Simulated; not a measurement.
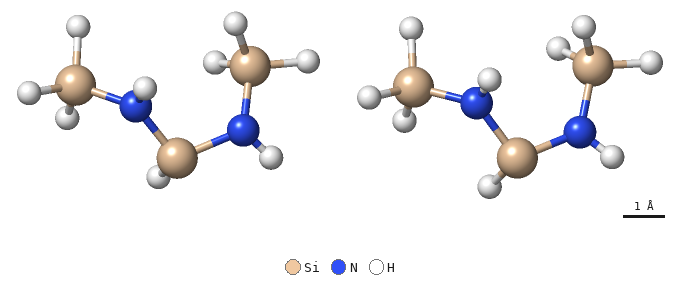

Two geometries of Si$_{3}$N$_{2}$H$_{9}$ (multiplicity 2), drawn at one scale. One is the start of a relaxation, the other its converged end. The picture is a ball-and-stick view, seen at a tilt.

The calculation used UKS PBE0-D4/def2-TZVP. Set-up: force threshold 0.005 eV/Å; at most 200 steps.

**Which of the two is the end point?**

The right one is the relaxed one. Over 12 accepted moves (13 points after the start) the energy falls by 3.00 kcal/mol. The largest force component goes from 1.1 to 0.0031 eV/Å. The line search rejected the trial step at point 5 of the run, counted from 0. The largest move after the best rigid fit is that of an H atom, 0.40 Å. By element the largest moves are H 0.40 Å, N 0.31 Å, Si 0.07 Å. Some distances before and after: N–Si 1.771 → 1.733 Å, N–Si 1.710 → 1.727 Å, H–N 1.018 → 1.012 Å, N–Si 1.736 → 1.732 Å. Among the angles between lasting bonds that change: Si–N–Si 117.5° → 125.4°, Si–N–H 112.6° → 117.9°, Si–N–H 112.8° → 116.6°.

Time and hardware: the PBE0-D4/def2-TZVP relaxation behind this (14 atoms in its input) took 58 s (wall time) on one NVIDIA H100 GPU, with 4 threads of AMD EPYC 7R13. The host and GPU were shared, and the program was a development build.
